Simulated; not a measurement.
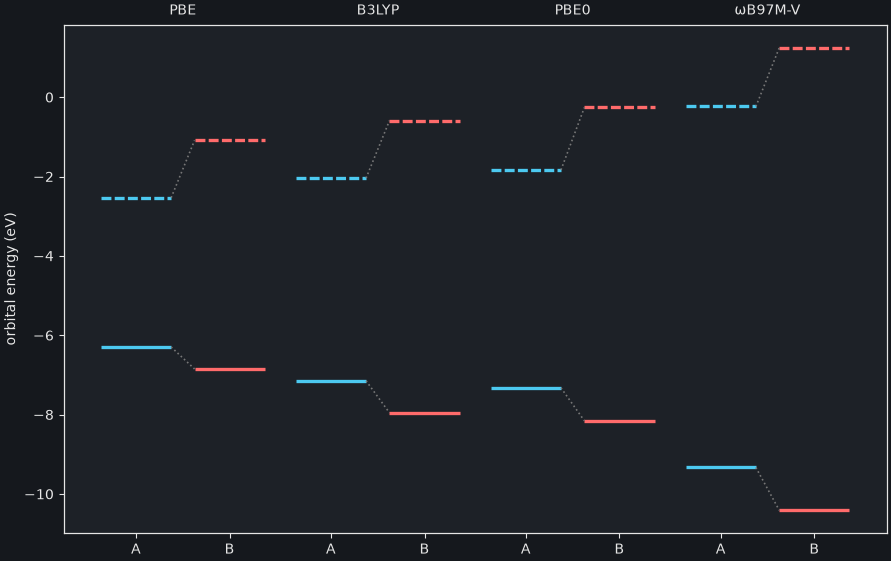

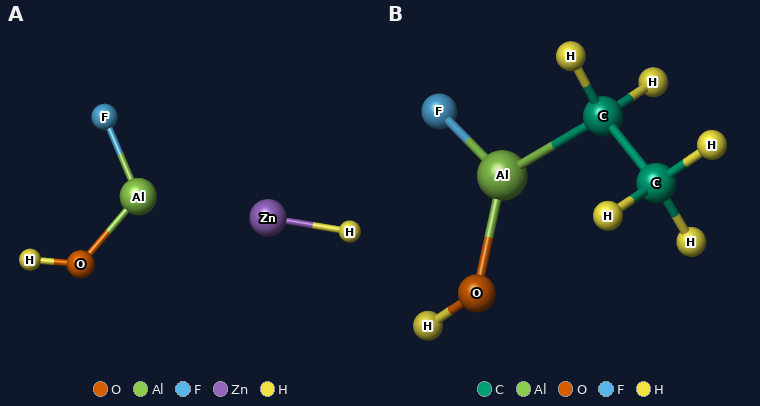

One change: A, ZnAlH₂OF (SMILES [OH][Al]([F])[ZnH]), becomes B, C₂H₆AlFO (SMILES C[CH2][Al]([OH])[F]). ZnH on Al is replaced by C₂H₅. HOMO (solid) and LUMO (dashed) computed in def2-TZVPP at PBE0-D4/def2-TZVP geometries, both minima by their frequencies, gas phase. Empty levels above zero depend strongly on the basis.

What does the change do to HOMO and LUMO?

Answer. PBE: the HOMO falls by 0.55 eV, the LUMO rises by 1.44 eV, and the separation goes from 3.76 to 5.76 eV. B3LYP: the HOMO falls by 0.81 eV, the LUMO rises by 1.45 eV, and the separation goes from 5.11 to 7.36 eV. PBE0: the HOMO falls by 0.83 eV, the LUMO rises by 1.57 eV, and the separation goes from 5.49 to 7.90 eV. ωB97M-V: the HOMO falls by 1.08 eV, the LUMO rises by 1.48 eV, and the separation goes from 9.10 to 11.66 eV.

Do the functionals agree on the effect?

Answer. They agree on the direction for both levels; the HOMO shift lies between −1.08 and −0.55 eV and the LUMO shift between 1.44 and 1.57 eV, while the separations themselves differ by up to 5.9 eV between functionals.

Caveats: one conformer of each flexible molecule.
